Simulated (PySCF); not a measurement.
# C6H8O2S: a tour of settings

Which settings matter for C6H8O2S (`CS(=O)(=O)C1=CCC=C1`), and how do bad ones show?

Computed with PySCF 2.14.0, with density-fitted response routines of our own, on a single molecule, in the gas phase or a continuum. Atoms count from 0, in the outputs and in this text.

**1. Starting geometry**

17 atoms, charge 0, multiplicity 1; geometry from: GFN2-xTB.

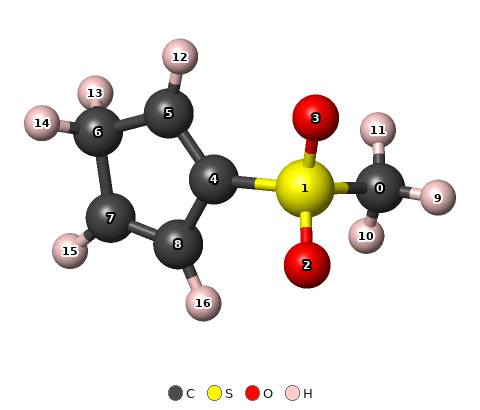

As it starts; carbon dark grey, sulfur yellow, oxygen red, hydrogen pink, atoms numbered; sticks join atoms by distance.

**2. Nuclear shieldings: PBE0/pcSseg-1**

The job: settings as JSON, then the geometry in Å.

```
{"job": {"kind": "nmr", "xc": "PBE0", "basis": "pcSseg-1"}, "charge": 0, "multiplicity": 1}
C      2.444030     0.490279    -0.630282
S      1.577454    -0.904518     0.150683
O      1.685330    -2.047431    -0.714534
O      2.043545    -1.029152     1.504973
C     -0.114173    -0.352503     0.175889
C     -0.786983     0.094565     1.245314
C     -2.169744     0.463476     0.822942
C     -2.163298     0.159344    -0.640105
C     -0.961719    -0.315352    -0.995390
H      3.482474     0.209591    -0.753653
H      1.985179     0.678243    -1.592057
H      2.354799     1.346133     0.025641
H     -0.413976     0.168485     2.248366
H     -2.392381     1.512792     1.025679
H     -2.919191    -0.126952     1.353451
H     -3.018765     0.309199    -1.271872
H     -0.639581    -0.644170    -1.964956
```

Method: GIAO PBE0/pcSseg-1 NMR shielding, non-relativistic, gas phase.

Command:

```
OMP_NUM_THREADS=1 python probes_run.py task.json out
```

One launch serves the whole session: the jobs run in the order shown.

Log:

```text
coarse grid: 15272 points
cycle   1  E = -781.0281780622  dE =  2.195e+00  |g| = 1.155e+00  |ddm| = 4.125e+00
cycle   2  E = -780.4152029222  dE =  6.130e-01  |g| = 2.166e+00  |ddm| = 3.426e+00
cycle   3  E = -781.2646871328  dE = -8.495e-01  |g| = 2.184e-01  |ddm| = 2.571e+00
cycle   4  E = -781.2746445470  dE = -9.957e-03  |g| = 9.704e-02  |ddm| = 3.168e-01
cycle   5  E = -781.2766465069  dE = -2.002e-03  |g| = 3.875e-02  |ddm| = 1.107e-01
cycle   6  E = -781.2770137052  dE = -3.672e-04  |g| = 6.718e-03  |ddm| = 3.738e-02
cycle   7  E = -781.2770227549  dE = -9.050e-06  |g| = 2.780e-03  |ddm| = 8.915e-03
final grid: 144392 points
cycle   8  E = -781.3537116940  dE = -2.508e-05  |g| = 1.384e-02  |ddm| = 3.930e-02
cycle   9  E = -781.3536530741  dE =  5.862e-05  |g| = 2.205e-02  |ddm| = 3.451e-02
cycle  10  E = -781.3537506777  dE = -9.760e-05  |g| = 2.970e-03  |ddm| = 2.277e-02
cycle  11  E = -781.3537523643  dE = -1.687e-06  |g| = 3.471e-04  |ddm| = 2.709e-03
cycle  12  E = -781.3537523815  dE = -1.720e-08  |g| = 2.158e-04  |ddm| = 5.138e-04
cycle  13  E = -781.3537523904  dE = -8.897e-09  |g| = 3.699e-05  |ddm| = 2.058e-04
cycle  14  E = -781.3537523907  dE = -2.317e-10  |g| = 1.288e-05  |ddm| = 4.424e-05
converged SCF energy = -781.3537523907

GIAO shielding tensors (ppm)
atom      isotropic    diamagn.    paramagn.     s11        s22        s33       span
  0 C      136.858     256.109    -119.250    107.748    117.053    185.774     78.026
  1 S      220.306    1050.229    -829.923     56.879    205.667    398.373    341.494
  2 O      122.859     398.198    -275.339     71.657    100.992    195.927    124.270
  3 O      133.839     399.020    -265.182     80.133    119.491    201.892    121.759
  4 C       28.818     271.414    -242.596    -55.146     46.515     95.084    150.230
  5 C       38.023     252.128    -214.105    -58.122     15.885    156.307    214.429
  6 C      140.889     254.765    -113.877    128.757    141.684    152.226     23.468
  7 C       43.029     257.711    -214.682    -60.697     36.024    153.760    214.457
  8 C       49.623     250.639    -201.016    -53.916     56.357    146.428    200.344
  9 H       28.824      27.076       1.748     26.056     26.714     33.701      7.645
 10 H       29.102      31.903      -2.801     25.877     28.397     33.033      7.155
 11 H       29.352      31.503      -2.151     26.334     28.109     33.614      7.280
 12 H       24.533      33.957      -9.424     22.701     23.154     27.744      5.043
 13 H       28.442      29.879      -1.437     24.099     26.433     34.794     10.695
 14 H       28.354      28.993      -0.640     23.788     26.286     34.988     11.200
 15 H       24.889      31.672      -6.784     23.412     25.152     26.102      2.691
 16 H       24.848      32.851      -8.004     22.764     23.850     27.929      5.164
```

Run time: 75 s. Hardware: 1 thread of Arm Neoverse N1, shared host; peak memory 0.89 GiB.

Shifts follow as δ = σ(reference) − σ, with reference shieldings (ppm) from runs at the same level and on the same kind of geometry: 1H TMS 31.72, 13C TMS 186.9, 17O H2O 336.1, 33S CS2 504. The references are single molecules in the gas phase, so shifts against H2O, NH3, PH3, H3PO4 or CFCl3 are not on the usual liquid scales and can be off by tens of ppm. Atoms listed in one row are averaged.

```csv
atoms,environment,σ (ppm),δ (ppm),δ scaled to CDCl3
C4,fully substituted alkene carbon,28.8,158.1,148.0
C5,alkene CH,38.0,148.9,143.4
C7,alkene CH,43.0,143.9,138.5
C8,alkene CH,49.6,137.3,132.1
C0,methyl carbon bonded to S,136.9,50.1,42.5
C6,allylic sp3 CH2,140.9,46.0,43.0
H12,hydrogen on an alkene CH,24.53,7.18,6.88
H16,hydrogen on an alkene CH,24.85,6.87,6.58
H15,hydrogen on an alkene CH,24.89,6.83,6.54
"H13, H14",hydrogen on an allylic sp3 CH2,28.40,3.32,3.23
"H9, H10, H11",hydrogen on a methyl carbon bonded to S,29.09,2.62,2.58
S1,sulfone sulfur,220,283,–
"O2, O3",S=O oxygen,128.3,207.7,–
```

The scaled column applies a straight-line fit of computed shieldings to shifts measured in CDCl3, with any fitted terms for Cl, Br or S neighbours (root-mean-square error 0.16 ppm for H, 1.9 ppm for C).

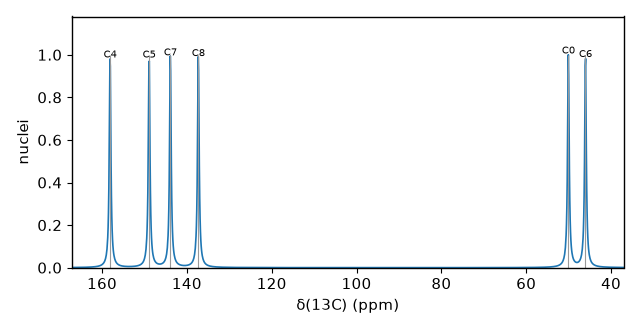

13C lines at the computed shifts, without couplings. Lines are broadened to a width of 0.45 ppm (Lorentzian).

The run also stored atomic charges by several schemes (e):

| atoms | Mulliken | IAO | Hirshfeld | ESP fit |
| --- | --- | --- | --- | --- |
| C0 | -0.35 | -0.63 | -0.12 | -0.61 |
| S1 | 1.06 | 2.02 | 0.52 | 1.04 |
| O2, O3 | -0.53 | -0.90 | -0.32 | -0.53 |
| C4 | -0.41 | -0.27 | -0.04 | -0.06 |
| C5 | -0.07 | -0.12 | -0.03 | -0.12 |
| C6 | -0.13 | -0.28 | -0.06 | -0.06 |
| C7 | -0.15 | -0.15 | -0.04 | -0.15 |
| C8 | 0.02 | -0.17 | -0.06 | -0.25 |

ESP fit charges:

C0 -0.61; S1 1.04; O2 -0.52; O3 -0.54; C4 -0.06; C5 -0.12; C6 -0.06; C7 -0.15; C8 -0.25; H9 0.23; H10 0.19; H11 0.18; H12 0.13; H13 0.10; H14 0.11; H15 0.14; H16 0.18

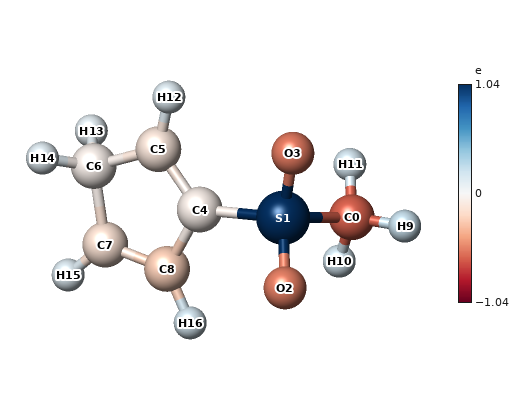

ESP fit charges, as colours on the atoms.

Mayer bond orders: C0–S1 0.91, S1–O2 1.75, S1–O3 1.75, S1–C4 0.85, C4–C5 1.71, C5–C6 1.05, C6–C7 1.07, C7–C8 1.76, C8–C4 1.05.

Ring of atoms C4, C5, C6, C7, C8: NICS(0) -3.9, NICS(1) -5.9, NICS(1)zz -11.7 ppm (means of both faces).

Orbitals, density, ELF and potential are computed afterwards from the orbital file.

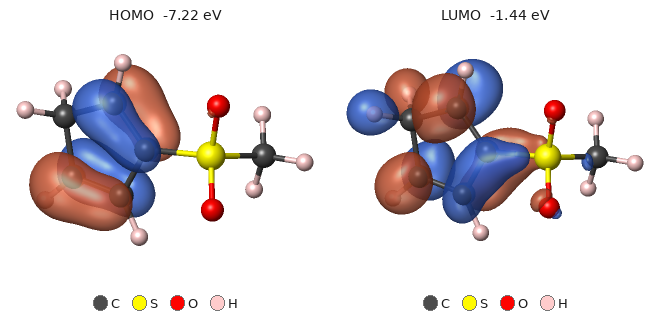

Frontier orbitals at PBE0/pcSseg-1; each surface holds 70 % of the orbital's density, blue and red mark the sign.

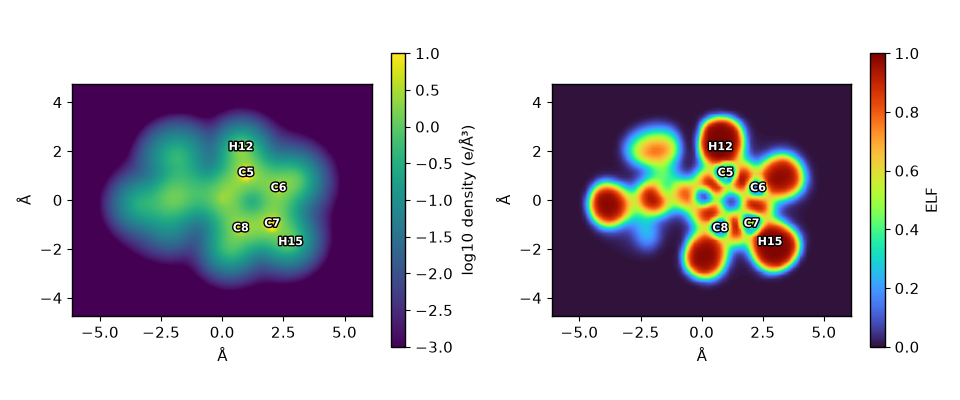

Density (left) and ELF (right) in a plane through or near 6 of the atoms.

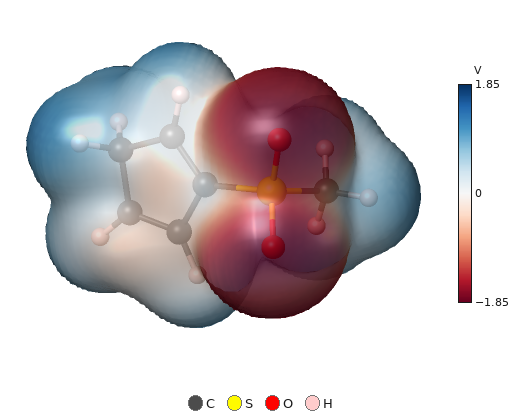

The potential that a unit positive charge feels on the 0.002 e/bohr³ surface, from -1.85 V near O2 to 1.26 V near H13.

**3. TDDFT and polarisability: PBE0/def2-SVPD**

Settings changed since step 2:

```diff
@@ -1,2 +1,2 @@
-{"job": {"kind": "nmr", "xc": "PBE0", "basis": "pcSseg-1"}, "charge": 0, "multiplicity": 1}
+{"job": {"kind": "uv", "xc": "PBE0", "basis": "def2-SVPD", "nstates": 6, "ntriplets": 2}, "charge": 0, "multiplicity": 1}
 C      2.444030     0.490279    -0.630282
```

Method: TDDFT PBE0/def2-SVPD, vertical, gas phase, core orbitals frozen in the response.

Log:

```text
coarse grid: 15272 points
cycle   1  E = -780.6999800694  dE =  2.110e+00  |g| = 1.093e+00  |ddm| = 7.688e+00
cycle   2  E = -780.0813712156  dE =  6.186e-01  |g| = 2.112e+00  |ddm| = 4.760e+00
cycle   3  E = -780.9264582940  dE = -8.451e-01  |g| = 2.046e-01  |ddm| = 3.518e+00
cycle   4  E = -780.9353552188  dE = -8.897e-03  |g| = 9.273e-02  |ddm| = 6.618e-01
cycle   5  E = -780.9372428349  dE = -1.888e-03  |g| = 3.637e-02  |ddm| = 2.548e-01
cycle   6  E = -780.9375760652  dE = -3.332e-04  |g| = 5.686e-03  |ddm| = 8.242e-02
cycle   7  E = -780.9375829184  dE = -6.853e-06  |g| = 2.366e-03  |ddm| = 1.725e-02
final grid: 144392 points
cycle   8  E = -781.0398014565  dE = -3.031e-05  |g| = 1.262e-02  |ddm| = 1.781e-01
cycle   9  E = -781.0397493741  dE =  5.208e-05  |g| = 2.008e-02  |ddm| = 5.505e-02
cycle  10  E = -781.0398370136  dE = -8.764e-05  |g| = 2.802e-03  |ddm| = 3.420e-02
cycle  11  E = -781.0398386013  dE = -1.588e-06  |g| = 3.549e-04  |ddm| = 4.898e-03
cycle  12  E = -781.0398386215  dE = -2.014e-08  |g| = 2.075e-04  |ddm| = 1.009e-03
cycle  13  E = -781.0398386300  dE = -8.541e-09  |g| = 3.780e-05  |ddm| = 3.281e-04
cycle  14  E = -781.0398386303  dE = -2.376e-10  |g| = 1.606e-05  |ddm| = 1.247e-04
converged SCF energy = -781.0398386303

Static polarisability (au): isotropic 93.277, principal 74.122 89.807 115.901

Singlet excitations
state   eV       nm        f      main configurations
  1   5.0452    245.7   0.05625   H->L 0.98
  2   5.6696    218.7   0.00186   H-1->L 0.98
  3   6.0515    204.9   0.00444   H-2->L 0.97
  4   6.4206    193.1   0.00558   H->L+1 0.77, H-3->L 0.11
  5   6.5518    189.2   0.00796   H-3->L 0.49, H->L+2 0.38, H->L+1 0.08
  6   6.6432    186.6   0.00781   H->L+2 0.33, H-3->L 0.32, H-4->L 0.28

Triplet excitations (Tamm-Dancoff, eV): 3.0528 4.8296
```

Run time: 1.9 min. Hardware: 1 thread of Arm Neoverse N1, shared host; peak memory 1 GiB.

The orbitals next to the gap, with their largest atomic shares:

```csv
orbital,eV,atoms
HOMO−3,-9.20,"O3 38 %, O2 36 %, S1 9 %"
HOMO−2,-8.66,"O3 43 %, O2 42 %, S1 6 %"
HOMO−1,-8.41,"O2 28 %, O3 26 %, C0 14 %"
HOMO,-7.24,"C7 28 %, C5 23 %, C8 19 %"
LUMO,-1.50,"C5 25 %, C4 19 %, C7 14 %"
LUMO+1,0.28,"S1 18 %, C7 12 %, C8 12 %"
LUMO+2,0.54,"C7 16 %, C8 15 %, C6 9 %"
```

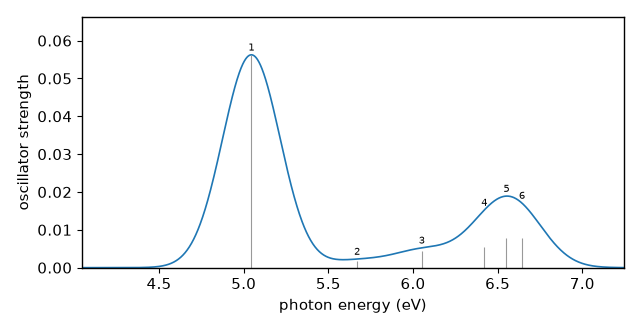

Absorption spectrum from the 6 singlet states computed; above the last one it falls off for lack of states. Lines are broadened to a width of 0.40 eV (Gaussian).

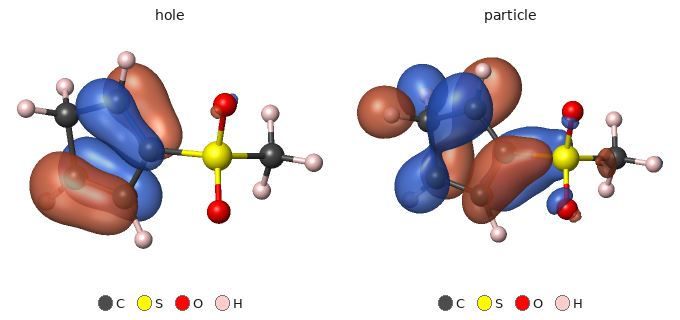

Leading natural transition orbitals of singlet state 1: the electron leaves the hole (left) for the particle orbital (right).

Ground-state properties from the same run:

```
           property  computed
  dipole moment (D)      5.48
polarisability (Å³)     13.82
 HOMO–LUMO gap (eV)      5.74
      −ε(HOMO) (eV)      7.24
```

**4. Indirect couplings: revPBE/ANO-RCC-VDZP in acetonitrile**

Settings changed since step 3:

```diff
@@ -1,2 +1,2 @@
-{"job": {"kind": "uv", "xc": "PBE0", "basis": "def2-SVPD", "nstates": 6, "ntriplets": 2}, "charge": 0, "multiplicity": 1}
+{"job": {"kind": "j", "xc": "revPBE", "basis": "ANO-RCC-VDZP", "solvent": "acetonitrile", "grid": 1}, "charge": 0, "multiplicity": 1}
 C      2.444030     0.490279    -0.630282
```

Method: revPBE/ANO-RCC-VDZP indirect spin-spin coupling, non-relativistic, IEF-PCM acetonitrile.

Log:

```text
final grid: 67536 points
cycle   1  E = -781.3998663547  dE =  1.878e+00  |g| = 1.232e+00  |ddm| = 6.098e+00
cycle   2  E = -779.9792569033  dE =  1.421e+00  |g| = 2.926e+00  |ddm| = 3.244e+00
cycle   3  E = -781.6758378014  dE = -1.697e+00  |g| = 3.650e-01  |ddm| = 2.641e+00
cycle   4  E = -781.7066193552  dE = -3.078e-02  |g| = 1.537e-01  |ddm| = 5.734e-01
cycle   5  E = -781.7111308999  dE = -4.512e-03  |g| = 7.942e-02  |ddm| = 2.178e-01
cycle   6  E = -781.7127136005  dE = -1.583e-03  |g| = 1.664e-02  |ddm| = 9.255e-02
cycle   7  E = -781.7127806221  dE = -6.702e-05  |g| = 5.135e-03  |ddm| = 2.221e-02
cycle   8  E = -781.7127860976  dE = -5.475e-06  |g| = 2.111e-03  |ddm| = 6.460e-03
cycle   9  E = -781.7127869373  dE = -8.397e-07  |g| = 8.040e-04  |ddm| = 2.510e-03
cycle  10  E = -781.7127870793  dE = -1.420e-07  |g| = 1.251e-04  |ddm| = 8.209e-04
cycle  11  E = -781.7127870777  dE =  1.633e-09  |g| = 1.494e-04  |ddm| = 2.797e-04
cycle  12  E = -781.7127870832  dE = -5.492e-09  |g| = 2.840e-05  |ddm| = 1.773e-04
cycle  13  E = -781.7127870834  dE = -1.942e-10  |g| = 8.080e-06  |ddm| = 3.624e-05
converged SCF energy = -781.7127870834

Indirect spin-spin couplings (Hz)
  i      j    bonds     total        FC       PSO       DSO        SD
  0 C    9 H    1    112.383   110.847     0.709     0.827         -
  0 C   10 H    1    114.291   112.744     0.699     0.848         -
  0 C   11 H    1    114.484   112.950     0.692     0.841         -
  0 C   12 H    4     -0.299    -0.255     0.085    -0.130         -
  0 C   13 H    5      0.965     0.992     0.067    -0.094         -
  1 S    9 H    2     -3.416    -3.407    -0.043     0.034         -
  1 S   10 H    2     -1.287    -1.320    -0.010     0.043         -
  1 S   11 H    2     -1.517    -1.528    -0.031     0.042         -
  1 S   12 H    3      2.203     2.208    -0.033     0.028         -
  1 S   13 H    4     -0.564    -0.552     0.041    -0.053         -
  1 S   15 H    4      1.171     1.175     0.066    -0.071         -
  1 S   16 H    3      0.112     0.098    -0.033     0.047         -
  2 O    9 H    3      0.234     0.089     0.103     0.042         -
  2 O   10 H    3     -0.111    -0.052    -0.087     0.029         -
  2 O   11 H    3     -2.752    -3.284     0.153     0.379         -
  2 O   12 H    4      0.338     0.214    -0.105     0.229         -
  2 O   14 H    5     -0.638    -0.695    -0.059     0.116         -
  2 O   16 H    4     -0.378    -0.217    -0.001    -0.160         -
  3 O    9 H    3      0.300     0.159     0.065     0.075         -
  3 O   10 H    3     -2.871    -3.418     0.172     0.374         -
  3 O   11 H    3     -0.238    -0.164    -0.072    -0.002         -
  3 O   12 H    4     -0.373    -0.228     0.057    -0.203         -
  3 O   15 H    5     -0.331    -0.395    -0.111     0.175         -
  3 O   16 H    4      0.338     0.101    -0.024     0.261         -
  4 C    9 H    3      3.168     3.410     0.142    -0.384         -
  4 C   10 H    3     -0.717    -0.788    -0.196     0.266         -
  4 C   11 H    3     -0.886    -0.965    -0.136     0.215         -
  4 C   12 H    2      5.648     7.026    -1.156    -0.222         -
  4 C   13 H    3      5.527     5.676     0.110    -0.259         -
  4 C   14 H    3      4.538     4.684     0.104    -0.250         -
  4 C   15 H    3     13.149    13.351     0.239    -0.440         -
  4 C   16 H    2      7.916     8.304    -0.322    -0.066         -
  5 C    9 H    4      1.176     1.302     0.195    -0.322         -
  5 C   11 H    4      0.171     0.123    -0.068     0.116         -
  5 C   12 H    1    160.523   159.760    -0.234     0.996         -
  5 C   13 H    2     -2.340    -2.258    -0.007    -0.075         -
  5 C   14 H    2     -3.329    -3.257    -0.006    -0.066         -
  5 C   15 H    3      6.267     6.524     0.234    -0.492         -
  5 C   16 H    3      7.790     8.071     0.230    -0.511         -
  6 C    9 H    5     -0.154    -0.064     0.178    -0.267         -
  6 C   12 H    2     11.802    12.161    -0.078    -0.282         -
  6 C   13 H    1     93.292    91.473     0.905     0.915         -
  6 C   14 H    1     90.908    89.075     0.916     0.917         -
  6 C   15 H    2     11.757    12.106    -0.038    -0.311         -
  6 C   16 H    3     11.043    11.261     0.289    -0.507         -
  7 C    9 H    5     -0.344    -0.253     0.180    -0.272         -
  7 C   12 H    3      6.867     7.107     0.249    -0.489         -
  7 C   13 H    2     -3.831    -3.758     0.048    -0.122         -
  7 C   14 H    2     -4.018    -3.955     0.049    -0.113         -
  7 C   15 H    1    152.237   151.308     0.075     0.855         -
  7 C   16 H    2      9.567    11.070    -1.041    -0.462         -
  8 C   10 H    4      0.368     0.258    -0.227     0.337         -
  8 C   12 H    3      9.114     9.402     0.215    -0.503         -
  8 C   13 H    3      4.701     4.946     0.117    -0.362         -
  8 C   14 H    3      4.574     4.816     0.112    -0.354         -
  8 C   15 H    2     11.803    13.328    -1.065    -0.460         -
  8 C   16 H    1    155.248   154.113     0.103     1.032         -
  9 H   10 H    2    -18.717   -18.660     2.261    -2.318         -
  9 H   11 H    2    -18.231   -18.159     2.278    -2.350         -
  9 H   12 H    5     -1.213    -0.805     0.660    -1.068         -
  9 H   13 H    6      1.288     1.548     0.586    -0.845         -
  9 H   14 H    6      0.372     0.722     0.750    -1.099         -
  9 H   16 H    5     -0.306    -0.097     0.450    -0.658         -
 10 H   11 H    2    -16.830   -16.743     2.260    -2.347         -
 10 H   12 H    5     -0.385    -0.065     0.644    -0.965         -
 10 H   16 H    5      0.587     0.019    -1.149     1.717         -
 11 H   15 H    6     -0.188    -0.002     0.500    -0.686         -
 12 H   13 H    3      0.959     1.045     0.707    -0.793         -
 12 H   14 H    3      0.922     1.001     0.691    -0.770         -
 12 H   15 H    4      2.390     2.903     1.486    -1.998         -
 12 H   16 H    4      0.689     1.318     1.442    -2.072         -
 13 H   14 H    2    -31.056   -30.837     1.929    -2.148         -
 13 H   15 H    3      1.425     1.570     0.761    -0.906         -
 13 H   16 H    4     -2.459    -1.948     1.321    -1.831         -
 14 H   15 H    3      1.453     1.596     0.760    -0.904         -
 14 H   16 H    4     -2.470    -1.967     1.299    -1.802         -
 15 H   16 H    3      5.574     5.939     0.600    -0.966         -
```

Wall time 40 s (1 thread of Arm Neoverse N1, shared host); peak memory 0.86 GiB.

The basis is not made for couplings: without tight functions at the nuclei these values are rough.

Couplings of 1 Hz or more, nine at most for each number of bonds, with means over like pairs (isotopes 13C, 1H, 17O, 33S):

| pair | bonds | J (Hz) | Fermi contact (Hz) | dihedral (°) |
| --- | --- | --- | --- | --- |
| C5–H12 | 1 | 160.5 | 159.8 | – |
| C8–H16 | 1 | 155.2 | 154.1 | – |
| C7–H15 | 1 | 152.2 | 151.3 | – |
| C0–H9 | 1 | 113.7 | 112.2 | – |
| C6–H13 | 1 | 92.1 | 90.3 | – |
| H13–H14 | 2 | -31.1 | -30.8 | – |
| H9–H10 | 2 | -17.9 | -17.9 | – |
| C8–H15 | 2 | 11.8 | 13.3 | – |
| C6–H12 | 2 | 11.8 | 12.2 | – |
| C6–H15 | 2 | 11.8 | 12.1 | – |
| C7–H16 | 2 | 9.6 | 11.1 | – |
| C4–H16 | 2 | 7.9 | 8.3 | – |
| C4–H12 | 2 | 5.6 | 7.0 | – |
| C7–H13 | 2 | -3.9 | -3.9 | – |
| C4–H15 | 3 | 13.1 | 13.4 | -180 |
| C6–H16 | 3 | 11.0 | 11.3 | 179 |
| C8–H12 | 3 | 9.1 | 9.4 | 179 |
| C5–H16 | 3 | 7.8 | 8.1 | -179 |
| C7–H12 | 3 | 6.9 | 7.1 | -179 |
| C5–H15 | 3 | 6.3 | 6.5 | 180 |
| H15–H16 | 3 | 5.6 | 5.9 | -1 |
| C4–H13 | 3 | 5.0 | 5.2 | -121 |
| C8–H13 | 3 | 4.6 | 4.9 | 121 |
| H13–H16 | 4 | -2.5 | -2.0 | – |
| H12–H15 | 4 | 2.4 | 2.9 | – |
| S1–H15 | 4 | 1.2 | 1.2 | – |

The spin-dipole term was not solved, so all couplings lack that part.

The response was solved for the nuclei of H alone, so couplings that need other nuclei can be missing.

Quadrupole couplings from the field gradients of the same density:

```csv
atom,isotope,eQq/h (MHz),η
O3,17O,-7.679,0.10
O2,17O,-7.602,0.13
S1,33S,2.683,0.24
```

Shifts (PBE0/pcSseg-1, scaled to CDCl3) and these couplings together give the proton spectrum at 300 MHz below.

1H NMR δ 6.88 (d, J = 2.4 Hz, 1H), 6.58 (m, 1H), 6.54 (m, 1H), 3.23 (dd, J = 2.5, 1.4 Hz, 2H), 2.58 (s, 3H). The letters are first-order; like nuclei with unlike couplings give more lines.

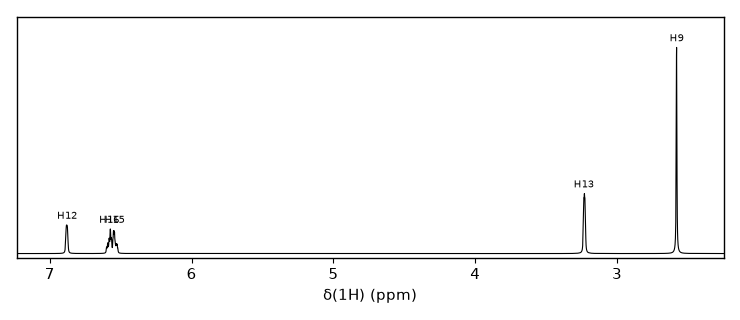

Simulated proton spectrum at 300 MHz, by exact diagonalisation of each spin system; lines 1.2 Hz wide, exchangeable protons uncoupled.

(Continued in part 2 of 2.)
